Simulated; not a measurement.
## Nudged elastic band of CH8Sn (part 2 of 2)

The same run, continued: CH8Sn; RKS B3LYP-D4/def2-SVP. It belongs to a series of runs on one base structure; here: band between the two ends.

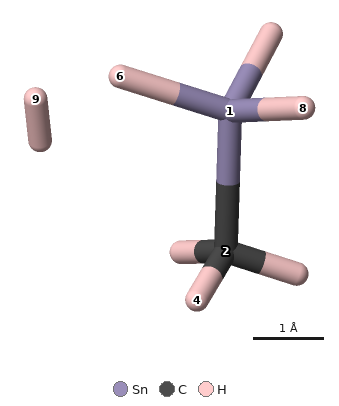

Fig. 1: The structure as given in the input (stick view, seen at a tilt; atoms are numbered from 1 in the order of the input). Sticks mark near contacts.

### The last band as extended XYZ, continued
```
10
Properties=species:S:1:pos:R:3:forces:R:3 image=7 energy=-6999.48524
Sn    0.2897    0.4163   -0.7683    0.0034   0.0057  -0.0229
C     0.0917    0.1573    3.1077   -0.0047  -0.0134  -0.0003
H    -0.9763    0.0582    2.8661   -0.0013  -0.0002   0.0251
H     0.5990   -0.7958    2.9000   -0.0021   0.0035   0.0225
H     0.2109    0.4186    4.1677   -0.0083  -0.0077   0.0364
H     1.4639   -0.2241   -1.8439   -0.0129   0.0034  -0.0397
H    -0.9676    1.1918   -1.6420    0.0035  -0.0059  -0.0411
H    -0.3782   -0.8591    0.1628    0.0103   0.0064  -0.0069
H     1.0442    1.5699    0.2528    0.0049  -0.0045  -0.0224
H     0.5325    0.9445    2.4823    0.0072   0.0127   0.0493
10
Properties=species:S:1:pos:R:3:forces:R:3 image=8 energy=-6999.50997
Sn    0.3466    0.3510   -0.8800    0.0029   0.0007  -0.0010
C     0.0353    0.2235    3.2197    0.0016   0.0119  -0.0052
H    -1.0024    0.1575    2.8627   -0.0012   0.0004  -0.0005
H     0.5495   -0.7273    3.0211    0.0014  -0.0003   0.0000
H     0.0391    0.4262    4.3000   -0.0019  -0.0001   0.0051
H     1.2236   -0.1701   -2.2614   -0.0025   0.0011  -0.0052
H    -1.0622    1.1936   -1.3833   -0.0018   0.0003   0.0018
H    -0.1059   -1.0119    0.0576    0.0035  -0.0023  -0.0015
H     1.3320    1.3983    0.0565    0.0021  -0.0028  -0.0039
H     0.5543    1.0365    2.6922   -0.0041  -0.0088   0.0106
10
Properties=species:S:1:pos:R:3:forces:R:3 image=9 energy=-6999.51800
Sn    0.3982    0.2777   -0.8267    0.0011  -0.0001   0.0008
C    -0.0163    0.2970    3.1659   -0.0006   0.0019  -0.0012
H    -1.0187    0.2373    2.7182   -0.0003   0.0007  -0.0019
H     0.5111   -0.6546    3.0097   -0.0012   0.0008  -0.0004
H    -0.1085    0.4944    4.2433   -0.0027  -0.0008   0.0002
H     0.9174   -0.0288   -2.4351   -0.0033   0.0017  -0.0018
H    -1.0810    1.1483   -0.8619   -0.0001  -0.0008   0.0058
H     0.1675   -1.2122   -0.0084    0.0036  -0.0022  -0.0006
H     1.5893    1.2069   -0.0129    0.0023  -0.0021  -0.0013
H     0.5508    1.1113    2.6930    0.0011   0.0011   0.0003
10
Properties=species:S:1:pos:R:3:forces:R:3 image=10 energy=-6999.52325
Sn    0.4442    0.2086   -0.7708    0.0037  -0.0023  -0.0123
C    -0.0631    0.3666    3.1113    0.0028   0.0047   0.0008
H    -1.0133    0.5438    2.5881   -0.0035   0.0013  -0.0012
H     0.3050   -0.6412    2.8732    0.0017  -0.0043  -0.0022
H    -0.2215    0.4516    4.1955   -0.0022  -0.0005   0.0054
H     0.6639    0.1049   -2.4714   -0.0022   0.0020  -0.0040
H    -1.0881    0.9055   -0.4370    0.0008  -0.0036   0.0028
H     0.5241   -1.3667   -0.0949   -0.0010   0.0061   0.0062
H     1.6814    1.1908   -0.1003   -0.0013  -0.0029   0.0065
H     0.6774    1.1135    2.7914    0.0012  -0.0006  -0.0020
```

The run was set up as follows.

### Input
```yaml
crystal:
  periodic: [false, false, false]
  atoms:
    - { symbol: Sn, position_ang: [-0.225213, -0.277434, 0.133194] }
    - { symbol: C, position_ang: [-0.227788, -0.295813, 2.301864] }
    - { symbol: H, position_ang: [-1.254685, -0.423391, 2.67347] }
    - { symbol: H, position_ang: [0.393035, -1.12494, 2.670596] }
    - { symbol: H, position_ang: [0.17686, 0.653045, 2.681061] }
    - { symbol: H, position_ang: [1.385094, -0.145454, -0.461536] }
    - { symbol: H, position_ang: [-1.142502, 1.058715, -0.448373] }
    - { symbol: H, position_ang: [-0.920546, -1.734082, -0.468604] }
    - { symbol: H, position_ang: [1.931201, 2.492661, 0.938916] }
    - { symbol: H, position_ang: [1.794441, 2.674193, 1.664608] }
basis:
  gaussian: { orbitals: def2-SVP }
hamiltonian:
  xc: b3lyp
  dispersion: d4
neb:
  order_check: false
  images: 9
  f_tol: 0.03
  max_iterations: 60
  final_atoms:
    - { symbol: Sn, position_ang: [0.44420708, 0.20864693, -0.77080868] }
    - { symbol: C, position_ang: [-0.06305321, 0.36664687, 3.11127551] }
    - { symbol: H, position_ang: [-1.01334064, 0.54377936, 2.58812284] }
    - { symbol: H, position_ang: [0.3050249, -0.64118651, 2.87315356] }
    - { symbol: H, position_ang: [-0.2215415, 0.45157275, 4.19553108] }
    - { symbol: H, position_ang: [0.66387503, 0.10494949, -2.47136813] }
    - { symbol: H, position_ang: [-1.08810154, 0.90546096, -0.43697657] }
    - { symbol: H, position_ang: [0.52405687, -1.36670411, -0.09484968] }
    - { symbol: H, position_ang: [1.68136127, 1.19084701, -0.10026704] }
    - { symbol: H, position_ang: [0.67740876, 1.11348727, 2.79138312] }
  initial_path:
    images:
      - { positions_ang: [[-0.225213, -0.277434, 0.133194], [-0.227788, -0.295813, 2.301864], [-1.254685, -0.423391, 2.67347], [0.393035, -1.12494, 2.670596], [0.17686, 0.653045, 2.681061], [1.385094, -0.145454, -0.461536], [-1.142502, 1.058715, -0.448373], [-0.920546, -1.734082, -0.468604], [1.931201, 2.492661, 0.938916], [1.794441, 2.674193, 1.664608]] }
      - { positions_ang: [[-0.17926045, -0.21831159, 0.10554335], [-0.185738, -0.23909668, 2.34042284], [-1.20903245, -0.39981782, 2.7093195], [0.46087155, -1.0486014, 2.70906322], [0.18784204, 0.72214759, 2.72078868], [1.43808901, -0.11799095, -0.48328978], [-1.07018409, 1.13923021, -0.4734803], [-0.90410692, -1.66276794, -0.49667349], [1.76518892, 2.31443769, 0.88458579], [1.60622738, 2.38827089, 1.6689162]] }
      - { positions_ang: [[-0.1333079, -0.15918918, 0.0778927], [-0.14368801, -0.18238035, 2.37898168], [-1.1633799, -0.37624464, 2.745169], [0.5287081, -0.9722628, 2.74753044], [0.19882409, 0.79125017, 2.76051636], [1.49108403, -0.09052791, -0.50504356], [-0.99786618, 1.21974542, -0.4985876], [-0.88766783, -1.59145388, -0.52474299], [1.59917684, 2.13621438, 0.83025557], [1.41801377, 2.10234879, 1.67322441]] }
      - { positions_ang: [[-0.08735534, -0.10006677, 0.05024204], [-0.10163801, -0.12566403, 2.41754052], [-1.11772735, -0.35267145, 2.78101851], [0.59654465, -0.89592421, 2.78599766], [0.20980613, 0.86035276, 2.80024404], [1.54407904, -0.06306486, -0.52679734], [-0.92554827, 1.30026063, -0.5236949], [-0.87122875, -1.52013982, -0.55281248], [1.43316475, 1.95799107, 0.77592536], [1.22980015, 1.81642668, 1.67753261]] }
      - { positions_ang: [[-0.04140279, -0.04094437, 0.02259139], [-0.05958801, -0.0689477, 2.45609936], [-1.0720748, -0.32909827, 2.81686801], [0.6643812, -0.81958561, 2.82446487], [0.22078817, 0.92945534, 2.83997171], [1.59707405, -0.03560182, -0.54855113], [-0.85323036, 1.38077585, -0.5488022], [-0.85478967, -1.44882576, -0.58088198], [1.26715267, 1.77976776, 0.72159514], [1.04158653, 1.53050457, 1.68184081]] }
      - { positions_ang: [[0.00454976, 0.01817804, -0.00505926], [-0.01753802, -0.01223138, 2.4946582], [-1.02642224, -0.30552509, 2.85271751], [0.73221775, -0.74324701, 2.86293209], [0.23177022, 0.99855793, 2.87969939], [1.65006906, -0.00813877, -0.57030491], [-0.78091245, 1.46129106, -0.5739095], [-0.83835059, -1.3775117, -0.60895147], [1.10114059, 1.60154446, 0.66726493], [0.85337292, 1.24458247, 1.68614902]] }
      - { positions_ang: [[0.09248122, 0.05627182, -0.15820914], [-0.02664106, 0.06354427, 2.61798166], [-1.02380592, -0.1356642, 2.79979857], [0.64677918, -0.72283491, 2.86497639], [0.14110787, 0.88916089, 3.14286573], [1.45283026, 0.01447888, -0.95051755], [-0.84235027, 1.35012504, -0.54652291], [-0.5658691, -1.37535018, -0.50613112], [1.21718472, 1.51940497, 0.51375853], [0.81818009, 1.21836343, 1.90719584]] }
      - { positions_ang: [[0.18041269, 0.0943656, -0.31135903], [-0.0357441, 0.13931992, 2.74130512], [-1.0211896, 0.03419669, 2.74687964], [0.56134061, -0.70242281, 2.86702068], [0.05044553, 0.77976386, 3.40603207], [1.25559145, 0.03709653, -1.33073019], [-0.90378809, 1.23895902, -0.51913633], [-0.2933876, -1.37318866, -0.40331076], [1.33322886, 1.43726548, 0.36025214], [0.78298725, 1.19214439, 2.12824266]] }
      - { positions_ang: [[0.26834415, 0.13245937, -0.46450891], [-0.04484714, 0.21509557, 2.86462859], [-1.01857328, 0.20405758, 2.69396071], [0.47590204, -0.68201071, 2.86906497], [-0.04021682, 0.67036682, 3.6691984], [1.05835264, 0.05971418, -1.71094284], [-0.96522591, 1.127793, -0.49174974], [-0.02090611, -1.37102715, -0.3004904], [1.44927299, 1.35512599, 0.20674575], [0.74779442, 1.16592535, 2.34928948]] }
      - { positions_ang: [[0.35627562, 0.17055315, -0.6176588], [-0.05395018, 0.29087122, 2.98795205], [-1.01595696, 0.37391847, 2.64104177], [0.39046347, -0.66159861, 2.87110927], [-0.13087916, 0.56096978, 3.93236474], [0.86111383, 0.08233183, -2.09115548], [-1.02666372, 1.01662698, -0.46436316], [0.25157538, -1.36886563, -0.19767004], [1.56531713, 1.2729865, 0.05323936], [0.71260159, 1.13970631, 2.5703363]] }
      - { positions_ang: [[0.44420708, 0.20864693, -0.77080868], [-0.06305321, 0.36664687, 3.11127551], [-1.01334064, 0.54377936, 2.58812284], [0.3050249, -0.64118651, 2.87315356], [-0.2215415, 0.45157275, 4.19553108], [0.66387503, 0.10494949, -2.47136813], [-1.08810154, 0.90546096, -0.43697657], [0.52405687, -1.36670411, -0.09484968], [1.68136127, 1.19084701, -0.10026704], [0.67740876, 1.11348727, 2.79138312]] }
```

Command:
```bash
dft run input.yaml --threads 2 --pin off --max-ram 3072MiB --backend cpu --events-out ev --progress --plain --runs-dir out
```

### Key numbers

```json
{"quantity": "outcome", "value": "converged"}
{"quantity": "highest image above the start", "value": "2.939 eV"}
{"quantity": "highest image above the end", "value": "3.529 eV"}
{"quantity": "hardware", "value": "2 threads of AMD EPYC (Zen 5), 32 GiB of memory available, shared host"}
{"quantity": "wall time", "value": "3.6 min (CPU time 6.7 min)"}
{"quantity": "peak memory", "value": "0.19 GiB"}
```

### Remarks

Whether the highest image is a saddle point, and of what order, was not checked.
